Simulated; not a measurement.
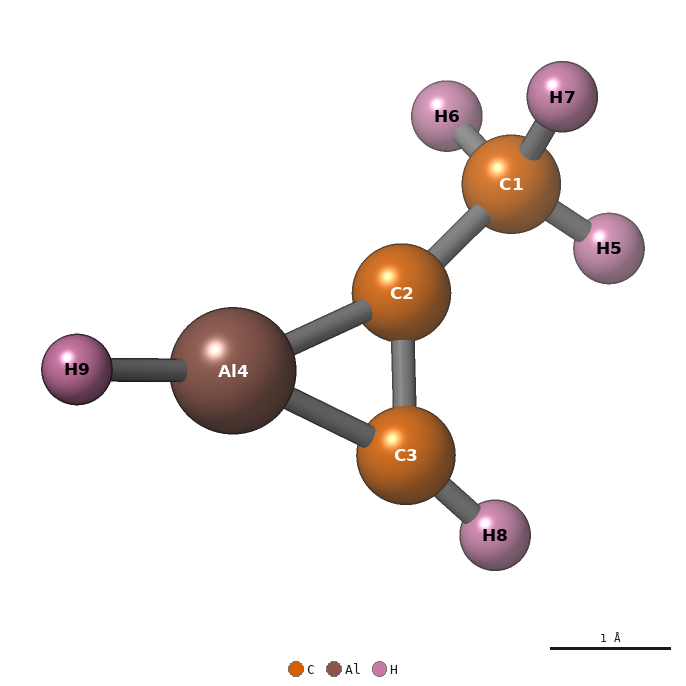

Orthographic view. Distant atoms are faded towards the background colour. The geometry was computed by an optimisation with PBE0-D4/def2-TZVP. No frequency run is at hand to confirm it as a minimum.

Give the geometry as a Z-matrix, atoms in numerical order, with these reference atoms: 2 to 1; 3 to 2, 1; 4 to 3, 2, 1; 5 to 1, 2, 3; 6 to 1, 5, 2; 7 to 1, 6, 5; 8 to 3, 2, 1; 9 to 4, 3, 8.

```
C  
C    1   1.483
C    2   1.369   1   129.9
Al   3   1.847   2    69.0   1   180.0
H    1   1.096   2   112.2   3     0.0
H    1   1.094   5   108.6   2  -122.5
H    1   1.094   6   106.2   5   116.6
H    3   1.091   2   126.5   1    -0.1
H    4   1.572   3   157.7   8     0.2
```

Time and hardware: a run of the PBE0-D4/def2-TZVP calculation behind this (9 atoms in its input) took 13 s on 2 threads of Intel Xeon Platinum 8488C. The host was shared with other jobs. The program was a development build.
